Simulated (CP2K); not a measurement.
# The C K edge of oxirane in the gas phase

Oxirane (C₂H₄O) as a free molecule: its C 1s excitations, computed by linear-response time-dependent DFT in CP2K (PBE with 45 % exact exchange, aug-cc-pVTZ basis) at a relaxed geometry; the core level is corrected by the GW2X method. Each line is drawn as a Gaussian of 0.6 eV full width. The dashed line marks the ionisation threshold.

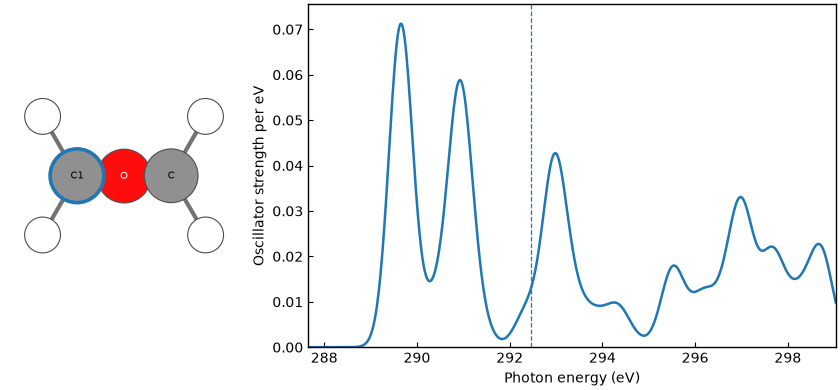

The first maximum lies at 289.7 eV, 2.8 eV below the threshold at 292.5 eV. C1 stands for two atoms with the same bonds; the curves are for one atom. Against measured spectra such C 1s lines come out up to 2.5 eV too high, by how much varies from molecule to molecule. Vibrations aren't included. Above the threshold the continuum is cut into single lines by the finite basis, so their positions mean little.

The run (CP2K, core-level spectrum, PBEh(45%), all-electron, C2H4O, 7 atoms, basis aug-cc-pVTZ) took 32 s on 2 threads of Arm Neoverse V1, shared host.
